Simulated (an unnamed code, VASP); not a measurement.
# Cross-check of ZnGa15N15O between VASP and the unnamed code

Wanted: the spread between two codes on one cell, functional and k mesh. The cell is taken from a series of runs on this material, whose earlier steps may have relaxed or scaled it; both programs get it as it stands.

Program: the unnamed code. Level of theory: plane waves, with VASP 6.6.1 beside it; G0W0 gap at PBE. Results are calculated unless marked as measured.

## (1) Set-up

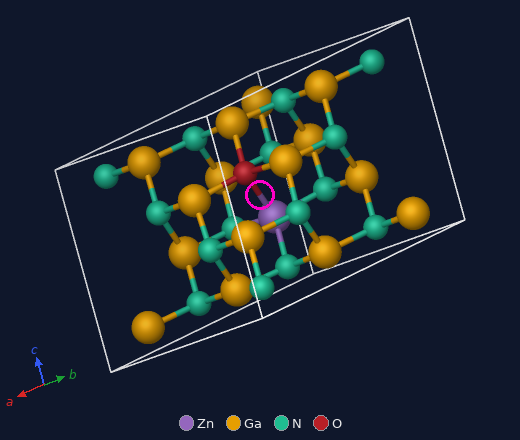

The cell as given, from a free direction (zinc purple, gallium orange, nitrogen teal, oxygen red). A ring marks the centre wherever it is empty.

The cell holds 32 atoms: 1 Zn, 15 Ga, 15 N and 1 O. Its edges and angles: a = 7.806 Å, b = 7.806 Å, c = 7.806 Å, α = 109.5°, β = 109.5°, γ = 109.5°. It derives from GaN. Nearest the centre at fractional (0.125, 0.125, 0.125): Zn1 at 1.08 Å, O32 at 1.08 Å, N20 at 2.51 Å, N31 at 2.51 Å, N17 at 2.51 Å, Ga7 at 2.52 Å, Ga14 at 2.52 Å, Ga2 at 2.52 Å.

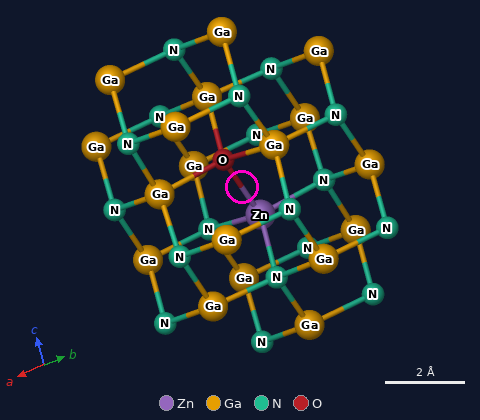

The atoms within 5 Å of the centre. A ring marks the centre wherever it is empty.

As a file:

```xyz
32
Lattice="-4.5070 4.5070 -4.5070 4.5070 4.5070 4.5070 4.5070 -4.5070 -4.5070" Properties=species:S:1:pos:R:3 pbc="T T T"
Zn    4.4474    4.4474   -4.4474
Ga    2.2910    2.2910    0.0336
Ga    0.0023    0.0023   -4.5123
Ga    2.2582    2.2582   -4.5238
Ga    2.2434   -0.0089   -6.7624
Ga   -0.0089    6.7624   -2.2434
Ga    2.2910   -0.0336   -2.2910
Ga    4.5238    2.2582   -2.2582
Ga    0.0023    4.5123   -0.0023
Ga    2.2434    6.7624    0.0089
Ga    4.5123    0.0023   -0.0023
Ga    6.7624    2.2434    0.0089
Ga    6.7624   -0.0089   -2.2434
Ga   -0.0336    2.2910   -2.2910
Ga    2.2582    4.5238   -2.2582
Ga   -0.0089    2.2434   -6.7624
N     3.3490    3.3490    3.3390
N     3.3778    3.3778   -1.1315
N     1.1216    1.1216   -5.6335
N    -3.3390    3.3490   -3.3490
N     3.3736    1.1156    1.1150
N     1.1156   -1.1150   -3.3736
N     3.3778    1.1315   -3.3778
N    -1.1150    3.3736   -1.1156
N     1.1216    5.6335   -1.1216
N     3.3736   -1.1150   -1.1156
N     5.6335    1.1216   -1.1216
N     1.1156    3.3736    1.1150
N    -1.1150    1.1156   -3.3736
N     1.1315    3.3778   -3.3778
N     3.3490   -3.3390   -3.3490
O     1.1872    1.1872   -1.1872
```

## (2) the unnamed code: G0W0 gap, PBE

The unnamed code runs on its PAW soft_1 files.

Quasiparticle shifts depend on high empty states and on the cores, so they are the hardest test of two PAW sets.

File input.yaml:

```yaml
crystal:
  lattice:
    - [-4.507001215, 4.507001215, -4.507001215]
    - [4.507001215, 4.507001215, 4.507001215]
    - [4.507001215, -4.507001215, -4.507001215]
  atoms:
    - { symbol: Zn, position: [-0.0132294303, -0.0132294303, -0.0132294303] }
    - { symbol: Ga, position: [0.2504327842, 0.508330886, 0.2504327842] }
    - { symbol: Ga, position: [0.5008395242, 0.0005000314, 0.5008395242] }
    - { symbol: Ga, position: [0.7523849248, 0.5010345441, 0.7523849248] }
    - { symbol: Ga, position: [0.7492237821, 0.2478985011, -0.0009138279] }
    - { symbol: Ga, position: [-0.0009138279, 0.7492237821, 0.2478985011] }
    - { symbol: Ga, position: [0.2504327842, 0.2504327842, 0.508330886] }
    - { symbol: Ga, position: [0.5010345441, 0.7523849248, 0.7523849248] }
    - { symbol: Ga, position: [0.5008395242, 0.5008395242, 0.0005000314] }
    - { symbol: Ga, position: [0.7492237821, -0.0009138279, 0.2478985011] }
    - { symbol: Ga, position: [0.0005000314, 0.5008395242, 0.5008395242] }
    - { symbol: Ga, position: [0.2478985011, -0.0009138279, 0.7492237821] }
    - { symbol: Ga, position: [0.2478985011, 0.7492237821, -0.0009138279] }
    - { symbol: Ga, position: [0.508330886, 0.2504327842, 0.2504327842] }
    - { symbol: Ga, position: [0.7523849248, 0.7523849248, 0.5010345441] }
    - { symbol: Ga, position: [-0.0009138279, 0.2478985011, 0.7492237821] }
    - { symbol: "N", position: [0.0011022179, 0.7430624555, 0.0011022179] }
    - { symbol: O, position: [0.2634117637, 0.2634117637, 0.2634117637] }
    - { symbol: "N", position: [0.5002539795, 0.7494518198, 0.5002539795] }
    - { symbol: "N", position: [0.7494001427, 0.248861718, 0.7494001427] }
    - { symbol: "N", position: [0.7430624555, 0.0011022179, 0.0011022179] }
    - { symbol: "N", position: [6.74925e-05, 0.4980293108, 0.2505692739] }
    - { symbol: "N", position: [0.2505692739, 6.74925e-05, 0.4980293108] }
    - { symbol: "N", position: [0.5002539795, 0.5002539795, 0.7494518198] }
    - { symbol: "N", position: [0.4980293108, 0.2505692739, 6.74925e-05] }
    - { symbol: "N", position: [0.7494001427, 0.7494001427, 0.248861718] }
    - { symbol: "N", position: [6.74925e-05, 0.2505692739, 0.4980293108] }
    - { symbol: "N", position: [0.248861718, 0.7494001427, 0.7494001427] }
    - { symbol: "N", position: [0.2505692739, 0.4980293108, 6.74925e-05] }
    - { symbol: "N", position: [0.4980293108, 6.74925e-05, 0.2505692739] }
    - { symbol: "N", position: [0.7494518198, 0.5002539795, 0.5002539795] }
    - { symbol: "N", position: [0.0011022179, 0.0011022179, 0.7430624555] }
kpoints:
  mp_grid: { grid: [2, 2, 2] }
hamiltonian:
  xc: pbe
  pseudopotentials: { kind: paw, paw: { folder: soft_1 } }
scf:
  occupations: { method: fixed }
gw:
  n_empty_bands: 172
  ecut_chi: 50
  qp_bands: [v5, c5]
  qp_kpoints: band_edges
  screening: { model: contour_deformation }
```

Command:

```console
$ dft run input.yaml --threads 8 --pin off --max-ram 17510MiB --backend cpu --events-out ev --progress --plain --runs-dir out
```

Numbers of over 12 decimals in the logs are rounded to 6 here.

What it wrote:

```text
Engine: dft, aarch64-unknown-linux-gnu
Pseudopotentials: kind: paw
Pseudopotential: Zn, paw, valence charge 12, recommended cutoff 420 eV (normal), soft_1/Zn.paw
Pseudopotential: Ga, paw, valence charge 13, recommended cutoff 420 eV (normal), soft_1/Ga.paw
Pseudopotential: N, paw, valence charge 5, recommended cutoff 420 eV (normal), soft_1/N.paw
Pseudopotential: O, paw, valence charge 6, recommended cutoff 420 eV (normal), soft_1/O.paw
Functional definition: PBE
  parameter kappa = 0.804
  parameter beta = 0.066725
  exchange = pbe_x(kappa = kappa, mu = beta*pi^2/3)
  correlation = pbe_c(beta = beta)
Crystal: 32 atoms, lattice volume = 366.204 Å³
Basis set: ecut = 420 eV, 7107 PW (Γ)
Bands: 176, of which v1, the nominal top of the filled ones, is band 144 counted from 1 (143 counted from 0)
Symmetry: 6 space group operations
Space group: R3m (ITA 160), of the structure as read, at distance tolerance 7.2e-5 Å
k-points: 4 of 8
Non-local potential: Zn, projectors of the file, l = 0: 2, l = 1: 2, l = 2: 3, l = 3: 1
Non-local potential: Ga, projectors of the file, l = 0: 2, l = 1: 2, l = 2: 3, l = 3: 1
Non-local potential: N, projectors of the file, l = 0: 2, l = 1: 2, l = 2: 1
Non-local potential: O, projectors of the file, l = 0: 2, l = 1: 2, l = 2: 1
PAW form: soft (Blöchl's): semilocal exchange-correlation on the pseudo side does not see the compensation charge
PAW one-centre angular grid: Zn, 590 points (default); XC on 64 Gauss nodes
PAW one-centre angular grid: Ga, 590 points (default); XC on 64 Gauss nodes
PAW one-centre angular grid: N, 110 points (default); XC on 64 Gauss nodes
PAW one-centre angular grid: O, 110 points (default); XC on 64 Gauss nodes
Initial density: superposition of atomic densities (chi_scale 0.1, normalization cell, long waves kept (reshape's long-wave potential 0.17 eV rms))
Initial wavefunctions: pseudopotential atomic-orbital guess
Functional: x = pbe(κ = 0.804, μ = 0.219515), c = pbe(β = 0.066725)
SCF iter   1: F=—  HF=-66417.683088 eV  |F-HF|=—  |Δ(HF+E_count)|=         —  Δρ=1.17e-1  dr2=4.85e1  ethr=3.10e-3  ⟨swp⟩=4.2  Hψ=2037  notcnv=0  defer=100
preconditioner: auto → Resta (q_TF=auto, 2.621 Å⁻¹)  ε∞=4.9  [insulator: Δε(μ)=1.569 eV  Ē_g=16.643 eV  n_scr=134 (ndim 8)  ℏωp=32.9 eV  f_vac=0.000  ε∞_Penn≈4.9]
SCF iter   2: F=—  HF=-66406.084758 eV  |F-HF|=—  |Δ(HF+E_count)|=    1.16e1  Δρ=4.89e-2  dr2=5.28e0  ethr=3.10e-3  ⟨swp⟩=2.8  Hψ=1426  notcnv=0  defer=111
SCF iter   3: F=—  HF=-66405.160818 eV  |F-HF|=—  |Δ(HF+E_count)|=   9.24e-1  Δρ=2.21e-2  dr2=1.47e0  ethr=1.83e-3  ⟨swp⟩=2.0  Hψ=1290  notcnv=0  defer=118
SCF iter   4: F=—  HF=-66404.917808 eV  |F-HF|=—  |Δ(HF+E_count)|=   2.43e-1  Δρ=9.29e-3  dr2=2.69e-1  ethr=5.10e-4  ⟨swp⟩=2.8  Hψ=1307  notcnv=0  defer=119
SCF iter   5: F=—  HF=-66404.887559 eV  |F-HF|=—  |Δ(HF+E_count)|=   3.02e-2  Δρ=2.98e-3  dr2=2.32e-2  ethr=9.32e-5  ⟨swp⟩=2.0  Hψ=1289  notcnv=0  defer=119
SCF iter   6: F=—  HF=-66404.910564 eV  |F-HF|=—  |Δ(HF+E_count)|=   2.30e-2  Δρ=2.62e-3  dr2=1.28e-2  ethr=8.07e-6  ⟨swp⟩=2.0  Hψ=1297  notcnv=0  defer=119
SCF iter   7: F=—  HF=-66404.904768 eV  |F-HF|=—  |Δ(HF+E_count)|=   5.80e-3  Δρ=3.47e-4  dr2=2.62e-4  ethr=4.44e-6  ⟨swp⟩=2.0  Hψ=1223  notcnv=0  defer=119
SCF iter   8: F=—  HF=-66404.905212 eV  |F-HF|=—  |Δ(HF+E_count)|=   4.44e-4  Δρ=1.36e-4  dr2=5.06e-5  ethr=9.10e-8  ⟨swp⟩=2.0  Hψ=1338  notcnv=0  defer=116
SCF iter   9: F=—  HF=-66404.905226 eV  |F-HF|=—  |Δ(HF+E_count)|=   1.45e-5  Δρ=5.56e-5  dr2=7.21e-6  ethr=1.76e-8  ⟨swp⟩=2.0  Hψ=1180  notcnv=0  defer=101
SCF iter  10: F=—  HF=-66404.905232 eV  |F-HF|=—  |Δ(HF+E_count)|=   6.07e-6  Δρ=2.37e-5  dr2=1.40e-6  ethr=2.50e-9  ⟨swp⟩=2.0  Hψ=1180  notcnv=0  defer=101
SCF iter  11: F=—  HF=-66404.905233 eV  |F-HF|=—  |Δ(HF+E_count)|=   9.32e-7  Δρ=1.40e-5  dr2=6.69e-7  ethr=4.85e-10  ⟨swp⟩=2.0  Hψ=1180  notcnv=0  defer=101
SCF iter  12: F=-66404.905233 eV  HF=-66404.905233 eV  |F-HF|=1.27e-8  |Δ(HF+E_count)|=   1.37e-7  Δρ=2.49e-6  dr2=2.45e-8  ethr=3.47e-11  ⟨swp⟩=10.0  Hψ=3313  notcnv=0
SCF 1 converged in 12 iterations: F = -66404.905233 eV  dr2 = 2.45e-8
  greatest PAW one-centre occupation: 0.995 electrons in one spin orbital (limit 2), on the Ga atom at site 13 (counted from 0), in its partial waves of l = 2
NSCF: frozen V_eff on 4 k-points
G₀W₀ screening: q 1/4
[... further progress lines ...]
NSCF: frozen V_eff on 1 k-points
SCF converged after 12 iterations
Free energy (F): -66404.905233 eV
Harris-Foulkes:  -66404.905233 eV  (|F-HF|=1.27e-8)
Internal energy: -66404.905233 eV  (E = F + TS)
E sigma→0 (E₀):  -66404.905233 eV
Fermi energy:    9.649641 eV
--- Per-component energies (eV) ---
  E_band       = -51.474216
  E_kinetic    = 3930.304540
  E_local      = -23417.953623  (includes V_loc(G=0)·N_el)
  E_nonlocal   = 53.786342
  E_hartree    = 14247.304928
  E_xc         = -1985.246109
[...]
k-point 2: bands = [... 140 lower, 8.7183, 9.0084, 9.3444, 9.3512, 13.2481, 13.3487, 14.1366, 14.4696, ... 28 higher]
  k-point 3: bands = [... 140 lower, 8.5973, 8.6240, 9.1033, 9.1033, 13.3976, 13.9658, 13.9658, 14.0966, ... 28 higher]
--- G₀W₀: contour deformation, 6 samples at zero and on the imaginary axis and 2 off it, 8 q-points, 172 empty bands' worth ---
  eigenvalues of the whole cell's RPA ε∞ on this k-mesh (on a slab, of 1 + 4πα/V) = 7.3046, 7.6033, 7.6033; static W/v taken at q = 0 is 0.133284
  gw.qp_kpoints: band_edges: 4 of 4 stored k-points solved, in 1 pass; an edge of the gap read off the rows below is read off those points alone
  `?` marks the rows in doubt; gw_qp.tsv's column doubts and the gw_qp event give each row's grounds
    ik  band        ε_KS         Σx   Σc(E_QP)       V_xc       Z   E_QP_lin       E_QP  E_QP is
     0   140      8.9001   -23.8252     4.0532   -19.7068  0.7536     8.8349     8.8350  root
     0   141      8.9001   -23.8252     4.0532   -19.7068  0.7536     8.8349     8.8350  root
     0   142      9.4998   -24.3523     3.8667   -20.5696  0.7580     9.5837     9.5840  root
     0   143      9.6496   -24.8687     3.9516   -20.9130  0.7571     9.6456     9.6456  root
     0   144      9.6496   -24.8687     3.9516   -20.9130  0.7571     9.6456     9.6456  root
     0   145     11.1353   -11.3204    -3.2959   -15.5972  0.7920    12.1637    12.1162  root
     0   146     12.7239    -8.8166    -3.5038   -12.9646  0.8012    13.3832    13.3681  root
     0   147     13.0892    -8.7984    -3.5468   -12.9725  0.8008    13.7307    13.7165  root
     0   148     13.0892    -8.7984    -3.5468   -12.9725  0.8008    13.7307    13.7165  root
     0   149     15.2316   -10.6456    -3.9839   -16.3506  0.7729    16.8283    16.9528  root ?
     1   140      8.3959   -23.2522     4.0458   -19.1125  0.7524     8.3018     8.3020  root
     1   141      8.5727   -23.4773     4.0335   -19.3785  0.7530     8.5073     8.5075  root
     1   142      8.9512   -24.9143     4.1905   -20.4557  0.7521     8.6809     8.6831  root
     1   143      9.1568   -23.8312     3.9053   -19.9980  0.7567     9.2287     9.2288  root
     1   144      9.5949   -24.7967     3.9783   -20.7994  0.7566     9.5760     9.5760  root
     1   145     13.1395   -11.5721    -3.4526   -16.2284  0.7802    14.4495    14.3431  root ?
     1   146     13.4279   -11.6543    -3.5228   -16.4019  0.7786    14.7687    14.6527  root ?
     1   147     14.2005    -9.6012    -3.7647   -14.4113  0.7869    15.3076    15.2459  root
     1   148     14.4858   -10.1270    -3.8925   -15.1939  0.7840    15.7575    15.6603  root ?
     1   149     14.5112    -9.8657    -3.8315   -14.7667  0.7842    15.6480    15.5807  root
     2   140      8.5453   -23.2403     3.9925   -19.1900  0.7538     8.4874     8.4875  root
     2   141      8.7183   -24.6611     4.1673   -20.2715  0.7522     8.4945     8.4960  root
     2   142      9.0084   -24.6868     4.2079   -20.2577  0.7516     8.7858     8.7873  root
     2   143      9.3444   -23.8535     3.8548   -20.0980  0.7577     9.4434     9.4438  root
     2   144      9.3512   -24.7659     4.0211   -20.7009  0.7557     9.3073     9.3073  root
     2   145     13.2481   -11.5621    -3.4667   -16.2393  0.7794    14.5680    14.4585  root ?
     2   146     13.3487   -11.7594    -3.5098   -16.4996  0.7786    14.6977    14.5792  root ?
     2   147     14.1366   -10.0266    -3.7910   -14.9512  0.7847    15.3536    15.2701  root ?
     2   148     14.4696    -9.0358    -3.7617   -13.6708  0.7919    15.3780    15.3428  root
     2   149     14.4834   -10.2101    -3.8590   -15.2130  0.7827    15.7143    15.6274  root ?
     3   140      8.5973   -23.2450     4.0165   -19.2286  0.7537     8.5974     8.5974  root
     3   141      8.5973   -23.2450     4.0165   -19.2286  0.7537     8.5974     8.5974  root
     3   142      8.6240   -22.9340     3.9777   -18.9844  0.7538     8.6521     8.6522  root
     3   143      9.1033   -24.8848     4.2179   -20.4663  0.7521     8.9016     8.9028  root
     3   144      9.1033   -24.8848     4.2179   -20.4663  0.7521     8.9016     8.9028  root
     3   145     13.3976   -10.1826    -3.6778   -15.0201  0.7877    14.6483    14.5572  root ?
     3   146     13.9658   -10.4085    -3.7543   -15.3441  0.7812    15.2460    15.1472  root ?
     3   147     13.9658   -10.4085    -3.7543   -15.3441  0.7812    15.2460    15.1472  root ?
     3   148     14.0966   -10.2913    -3.7423   -15.1849  0.7811    15.3364    15.2479  root ?
     3   149     14.1823   -10.0928    -3.7951   -15.0527  0.7814    15.4405    15.3470  root ?
```

The job ended after 44 s (8 threads of Arm Neoverse V2, shared host; peak memory 2.3 GiB).

(Part 1 of 2 ends here.)

[Lines on the potential files, build, host, timing and source positions are cut from VASP's logs without a mark.]

[Logs are printed without paths, hosts, clocks, repeated set-up lines and the standing remarks that a program may print on its own settings, such as how far it seeks lower states.]

[Hosts, paths, dates, database ids (printed as entryN), source tags and the programs' standing remarks are cut or masked in the printed files.]
